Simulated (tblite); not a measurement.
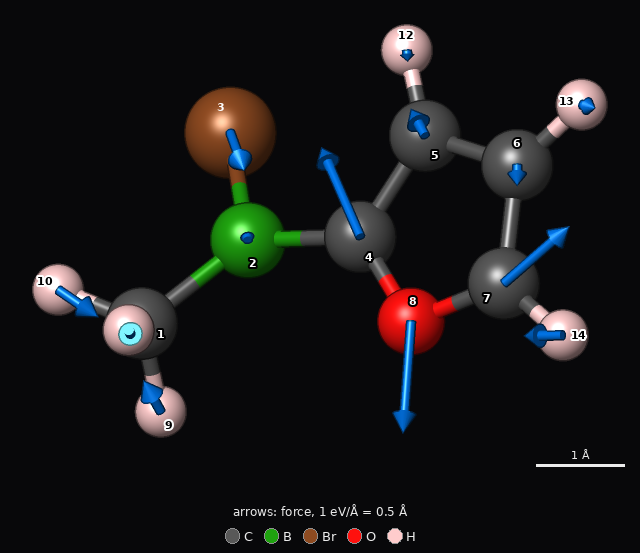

Starting geometry of C₅H₆BBrO with the computed forces as blue arrows. The picture is a ball-and-stick view, seen at a tilt.

The calculation used tblite 0.8.0, GFN2-xTB geometry optimisation, gas phase. 

**What follows when this structure is relaxed?**

It isn't relaxed: the largest force vector, on a C atom, is 2.83 eV/Å. The final displacements have little in common with the starting forces (cosine between the two patterns 0.14). The atom that moves furthest after the best rigid fit is the Br atom (0.71 Å). Largest moves by element: Br 0.71 Å, H 0.54 Å, O 0.45 Å, C 0.27 Å, B 0.25 Å. Near-neighbour distances that change, for instance: B–Br 2.009 → 1.885 Å, C–O 1.308 → 1.367 Å, C–H 1.130 → 1.089 Å, B–C 1.561 → 1.529 Å. Bond angles that change, for instance: O–C–H 126.6° → 117.5°, B–C–O 129.2° → 120.7°, B–C–C 123.1° → 131.2°. Among other motions, torsion angles change about B–C by about 35°. Over 62 geometry steps the energy falls by 0.519 eV. Cost: 1.2 s on 1 thread of Intel(R) Xeon(R) Processor @ 2.50GHz, with other jobs on the host.
